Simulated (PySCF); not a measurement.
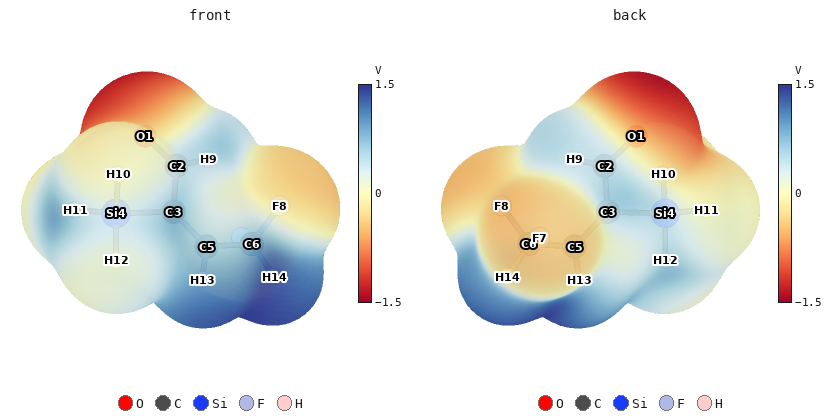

C4H6F2OSi (SMILES O=C/C([SiH3])=C\C(F)F). The electrostatic potential painted on the density surface at 0.001 e/bohr³, seen from the front and from behind; the colour scale runs from red (negative) to blue (positive).

Geometry: GFN2-xTB.

These are results of CAM-B3LYP/def2-SVPD, SCF density, gas phase in PySCF, not measurements.

| atom | x (Å) | y (Å) | z (Å) |
| --- | --- | --- | --- |
| O | 1.0537 | 2.2590 | 0.2561 |
| C | 0.1241 | 1.4896 | 0.2747 |
| C | 0.3436 | 0.0754 | -0.0451 |
| Si | 2.1852 | -0.2185 | -0.4283 |
| C | -0.6205 | -0.8450 | -0.0606 |
| C | -2.0711 | -0.5759 | 0.2456 |
| F | -2.2297 | -0.0696 | 1.4980 |
| F | -2.5942 | 0.3537 | -0.5982 |
| H | -0.8918 | 1.8283 | 0.5292 |
| H | 2.5353 | 0.5797 | -1.5967 |
| H | 2.9532 | 0.1203 | 0.7634 |
| H | 2.3029 | -1.6498 | -0.7282 |
| H | -0.3912 | -1.8717 | -0.3053 |
| H | -2.7001 | -1.4759 | 0.1733 |

Question: Where is the surface potential most negative and most positive?

Answer: The most negative region (about −1.4 V) lies over O1, the most positive (about +1.5 V) over C5, C6, H13 and H14. O1 is a likely acceptor of a hydrogen bond.

Question: What dipole moment does the calculation give?

Answer: Its dipole moment is 3.55 D.

Cost: the TDDFT CAM-B3LYP/def2-SVPD run behind this (14 atoms in its input) needed 1.7 min of wall time on one thread of Arm Neoverse N1, with a peak memory of 1 GiB. The host was shared with other jobs, which can slow a run.
